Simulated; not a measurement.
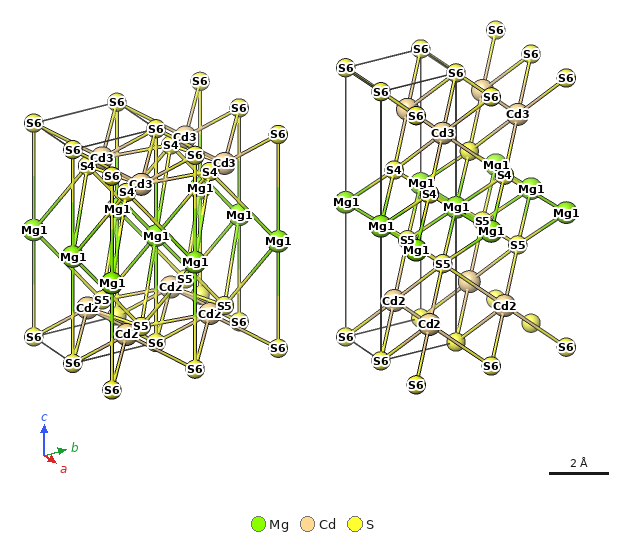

Two geometries of solid MgCd2S3 (a generated structure, set up in P-3m1) (coarse preliminary run), drawn at one scale. One is the start of a relaxation, the other its converged end. The picture is a ball-and-stick view of the cell of the calculation, repeated 2 × 2 × 1 with one cell outlined, seen slightly off an axis.

Method: DFT PBE, scalar-relativistic, plane waves, PAW. Set-up: plane-wave cutoff 420 eV; k-point mesh 6 × 6 × 4; occupations gaussian; smearing width 0.1 eV; no spin polarisation; cell and atoms relaxed; force threshold 0.04 eV/Å; at most 70 steps.

**Which one is relaxed?**

The right one is the relaxed one. The largest moves relative to the cell, 1.82 Å, are those of S4 and S5. S4 goes along −c. Largest moves by element: S 1.82 Å, Cd 0.14 Å. Mg stays in place. The drawn cell changes as follows: a = b 4.243 → 3.827 Å (−9.8 %), c 7.450 → 9.380 Å (+25.9 %); the volume changes by +2.4 %. Some distances before and after: Cd2–S4 2.498 → 4.832 Å, S4–S6 2.691 → 3.911 Å, Mg1–S6 3.725 → 4.690 Å, Mg1–S4 3.580 → 2.650 Å. Near contacts open, among them: Cd2–S4 (2.50 → 4.83 Å), Cd3–S5 (2.50 → 4.83 Å). Among the angles between lasting bonds that change: S5–Cd2–S6 144.2° → 179.7°, S5–Cd2–S6 60.9° → 91.2°, Cd3–S4–Cd3 118.8° → 88.6°. The space group stays P-3m1 (No. 164). Over 15 accepted moves (17 points after the start) the energy falls by 8.142 eV per cell of the calculation. Largest force component: 2.8 eV/Å at the start, 0.0072 eV/Å at the end. Pressure: 19.70 GPa at the start and 0.00 GPa at the end. The SCF was repeated twice at an unchanged geometry on a basis and grid sized afresh for the cell, which shifted the energy by 55.5 meV per cell of the calculation at most.

Run time: the PBE cell relaxation behind this (6 atoms in its input) took 4.1 min of wall time on one thread of Intel Xeon at 2.5 GHz (Skylake/Cascade Lake), with a peak memory of 0.45 GiB. Command: `dft run input.yaml --threads 1 --pin off --max-ram 2560MiB --backend cpu --events-out ev --progress --plain --runs-dir out`. The host was shared, and the program was a development build.
